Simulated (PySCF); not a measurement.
**C$_{5}$H$_{10}$O$_{3}$Si (SMILES O=C1CO[C@H](CCO)[SiH2]1): density, localisation and related maps**

```xyz
19

O    -3.3559    0.0350   -1.3207
C    -2.3750    0.0242   -0.6181
C    -2.4329   -0.1875    0.8875
O    -1.2159    0.1628    1.4928
C    -0.1017   -0.3081    0.7311
C     1.1653    0.3426    1.2619
C     2.3314   -0.0202    0.3548
O     2.0155    0.4151   -0.9543
Si   -0.5025    0.1818   -1.0768
H    -3.2172    0.4109    1.3548
H    -2.6609   -1.2551    1.0549
H    -0.0254   -1.4016    0.8645
H     1.0245    1.4229    1.2600
H     1.3783    0.0223    2.2827
H     3.2516    0.4686    0.6993
H     2.4827   -1.1071    0.3672
H     2.6437    0.0496   -1.5848
H    -0.1571   -0.8274   -2.0725
H    -0.2583    1.5807   -1.3914
```

Geometry: GFN2-xTB.

Level of theory: PBE0/pcSseg-1, SCF density, gas phase, non-relativistic (PySCF 2.14.0).

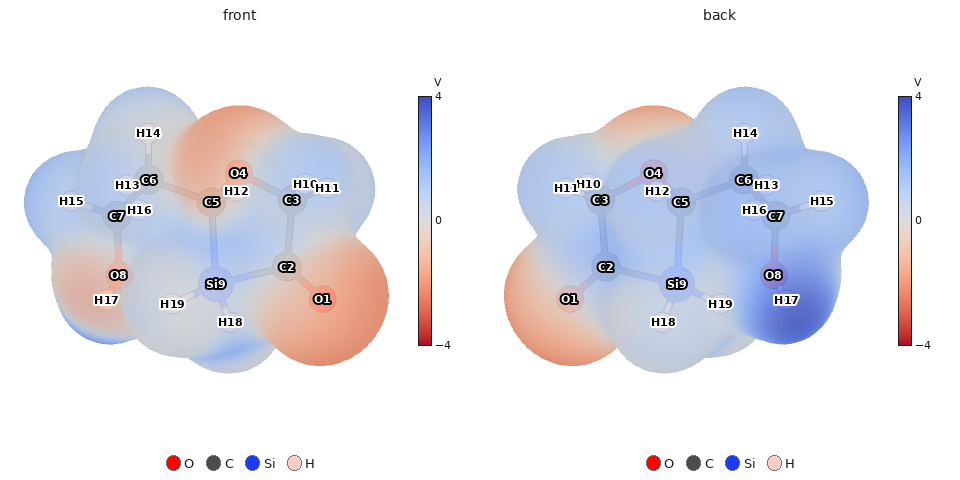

Figure 1. The molecular electrostatic potential painted on the density surface at 0.004 e/bohr³, seen from the front and from behind; red is negative and blue positive.

Question: Describe the electrostatic potential map.

Answer: The most negative region (about −2.0 V, or −46 kcal/mol for a unit charge) lies over O1, the most positive (about +3.5 V, or +81 kcal/mol for a unit charge) over H17. O1 is a likely acceptor of a hydrogen bond.

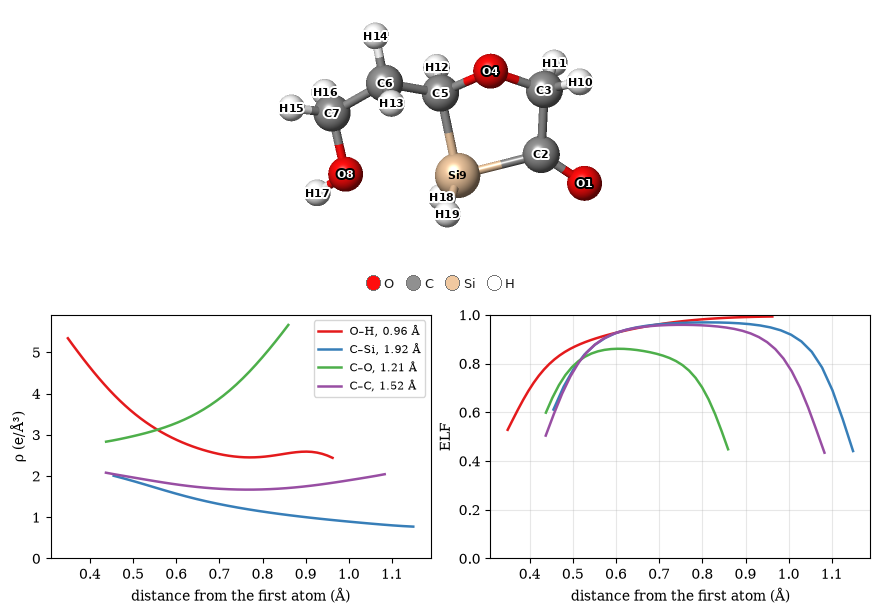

Figure 2. Electron density and electron localisation function along straight lines between neighbouring atoms. The curves leave out the atomic cores. The structure is drawn too.

Question: What kind of bonding do the profiles show?

Answer: O–H (0.96 Å): ρ at the midpoint is about 3.7 e/Å³; the ELF climbs to about 1 towards the hydrogen, as it does in any bond to H; a covalent bond by its length.
C–Si (1.92 Å): ρ is about 0.94 e/Å³ halfway; the ELF peaks at about 0.95 between the atoms (localised, covalent bonding).
C–O (1.21 Å): ρ at the midpoint is about 3.3 e/Å³; the ELF peaks at about 0.85 between the atoms: a multiple bond.
C–C (1.52 Å): ρ is about 1.7 e/Å³ halfway; the ELF peaks at about 0.95 between the atoms (a shared electron pair).

Cost: the PBE0/pcSseg-1 NMR shielding run behind this (19 atoms in its input) took 89 s of wall time on one thread of Arm Neoverse N1, with a peak memory of 0.94 GiB. The host was shared with other jobs, which can slow a run.
